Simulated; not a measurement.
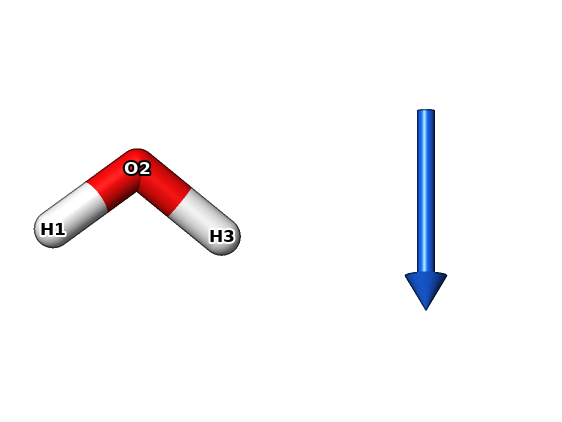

The arrow beside the molecule shows the direction of the dipole moment, from the negative to the positive end (its length means nothing). The computed structure is the end point of a PBE0-D4/def2-TZVP optimisation. Method: RKS PBE0-D4/def2-TZVP.

**Estimate the dipole moment.**

2.07 D; it points from the side of O2 to the side of H1, H3 (the outermost atoms at the two ends).

Timing: the PBE0-D4/def2-TZVP vibrational analysis behind this (3 atoms in its input) took 0.45 s of wall time on 8 threads of Arm Neoverse V1. The host was shared with other jobs. The program was a development build.
